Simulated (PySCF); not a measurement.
# C₂H₂F₃NO: excited-state calculation

C₂H₂F₃NO (trifluoroacetamide), SMILES NC(=O)C(F)(F)F, computed with TDDFT PBE0/MINI, vertical, gas phase, core orbitals frozen in the response (PySCF 2.14.0).

The geometry comes from this level: GFN2-xTB. It belongs to a series of runs on one base structure; here: PBE0/MINI; 6 states.

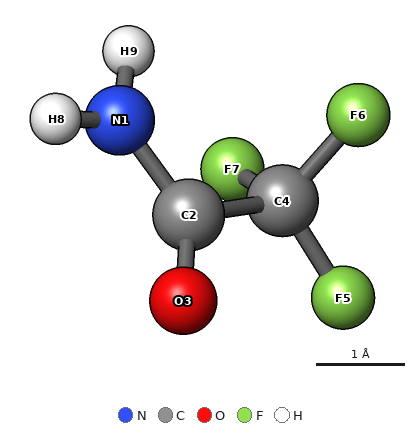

**Figure 1.** The structure (ball-and-stick view, seen at a tilt; atoms are numbered from 1 in the order of the input). Bond lengths as drawn: C–C 1.56 Å, C–F 1.32 to 1.35 Å, C–N 1.34 Å, C–O 1.20 Å and H–N 1.01 Å.

## Input file
```
{"job": {"kind": "uv", "xc": "PBE0", "basis": "MINI", "nstates": 6, "ntriplets": 2, "tda": false}, "charge": 0, "multiplicity": 1}
N      1.264327    -0.452000    -0.166749
C      0.419469     0.580344    -0.030386
O      0.707383     1.743810    -0.011605
C     -1.053018     0.086647     0.121973
F     -1.933988     1.075168     0.097066
F     -1.213280    -0.582390     1.277637
F     -1.377728    -0.777999    -0.858114
H      2.248056    -0.259233    -0.270172
H      0.952340    -1.408353    -0.184829
```

The first line tells a small driver script what to run in PySCF; the rest is the geometry in Å.

Run on 1 CPU thread, shared host.

Command:
```bash
OMP_NUM_THREADS=1 python <driver script> task.json out
```

## The program's output
```
coarse grid: 8824 points
cycle   1  E = -502.4836015811  dE =  1.693e+00  |g| = 9.390e-01  |ddm| = 4.631e+00
cycle   2  E = -501.7895628177  dE =  6.940e-01  |g| = 1.956e+00  |ddm| = 4.191e+00
cycle   3  E = -502.7553756537  dE = -9.658e-01  |g| = 3.158e-01  |ddm| = 3.080e+00
cycle   4  E = -502.7815003552  dE = -2.612e-02  |g| = 1.320e-01  |ddm| = 6.374e-01
cycle   5  E = -502.7864533573  dE = -4.953e-03  |g| = 2.160e-02  |ddm| = 1.867e-01
cycle   6  E = -502.7865927027  dE = -1.393e-04  |g| = 4.602e-03  |ddm| = 3.108e-02
cycle   7  E = -502.7865989689  dE = -6.266e-06  |g| = 7.637e-04  |ddm| = 8.296e-03
final grid: 90176 points
cycle   8  E = -502.8681716710  dE = -8.724e-06  |g| = 4.766e-03  |ddm| = 1.601e-02
cycle   9  E = -502.8681546516  dE =  1.702e-05  |g| = 9.084e-03  |ddm| = 1.894e-02
cycle  10  E = -502.8681782285  dE = -2.358e-05  |g| = 6.162e-04  |ddm| = 1.311e-02
cycle  11  E = -502.8681783700  dE = -1.415e-07  |g| = 7.648e-05  |ddm| = 1.219e-03
cycle  12  E = -502.8681783716  dE = -1.593e-09  |g| = 2.797e-05  |ddm| = 1.488e-04
cycle  13  E = -502.8681783719  dE = -2.593e-10  |g| = 3.691e-06  |ddm| = 5.484e-05
```

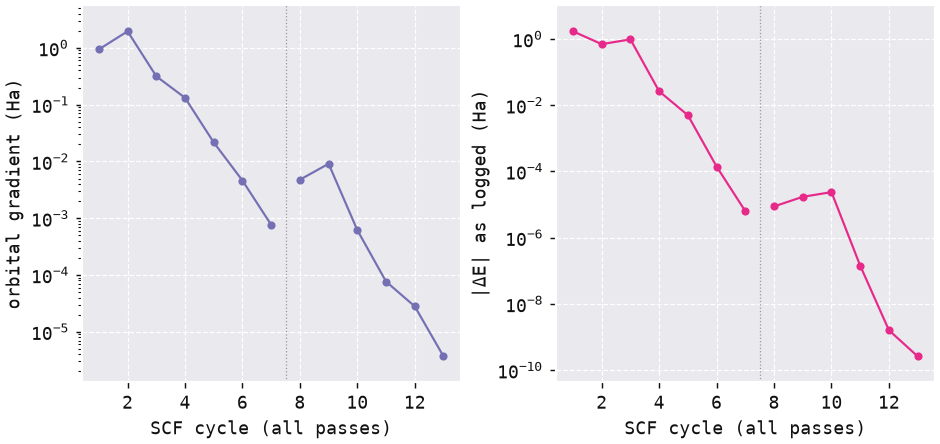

**Figure 2.** Convergence of the self-consistent field: orbital gradient and size of the energy change against the SCF cycle. The dotted line marks the change from a coarse to the final integration grid. The first 7 cycles use a coarse grid, the final grid takes over at cycle 8, and the field converges after 13 cycles in all.

```
converged SCF energy = -502.8681783719

Static polarisability (au): isotropic 19.741, principal 10.374 22.418 26.430

Singlet excitations
state   eV       nm        f      main configurations
  1   5.0987    243.2   0.00235   H->L 0.98
  2   8.2941    149.5   0.15426   H-1->L 0.88
  3   8.7041    142.4   0.00069   H-2->L 0.94
  4   8.7727    141.3   0.00037   H-5->L 0.68, H-4->L 0.21
  5   9.0220    137.4   0.00738   H-3->L 0.85, H-4->L 0.11
  6   9.0669    136.7   0.00169   H-4->L 0.66, H-5->L 0.24

Triplet excitations (Tamm-Dancoff, eV): 4.3503 4.8810
```

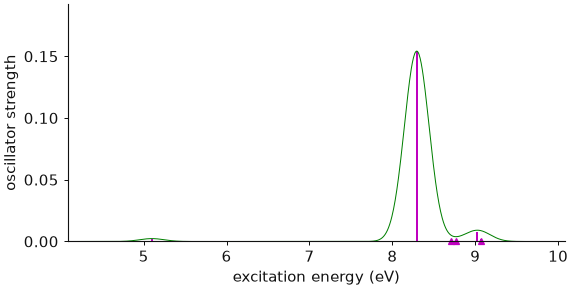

**Figure 3.** Computed excitations as sticks (degenerate states added up, dark ones marked on the axis), with a Gaussian envelope of 0.35 eV full width at half maximum, scaled to the tallest. Of the 6 states the lowest lies at 5.10 eV (f = 0.002); the strongest line is at 8.29 eV, or 149 nm (f = 0.154).

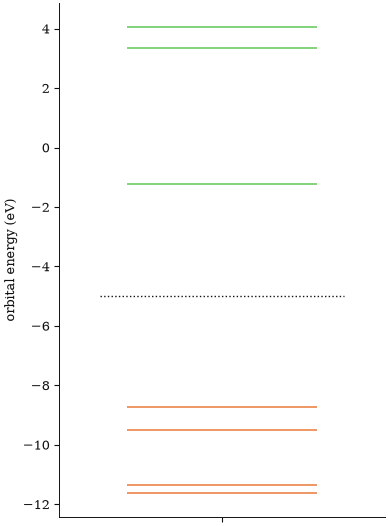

**Figure 4.** Orbital energies near the frontier; the dotted line parts filled from empty levels, and levels within 0.02 eV of each other stand side by side. Highest filled −8.74 eV, lowest empty −1.22 eV, 7.52 eV apart.

## Key numbers

```tsv
quantity	value
outcome	converged
total energy	−502.868178 hartree
HOMO	−8.74 eV
LUMO	−1.22 eV
dipole moment	3.62 D
mean polarisability	19.74 a.u.
lowest singlet excitation	5.10 eV
wall time	6.1 s
peak memory	0.47 GiB
```

## Notes

Settings chosen away from the usual ones: PBE0/MINI; 6 states.

Hardware: one thread of Arm Neoverse N1. The machine was shared with other jobs.
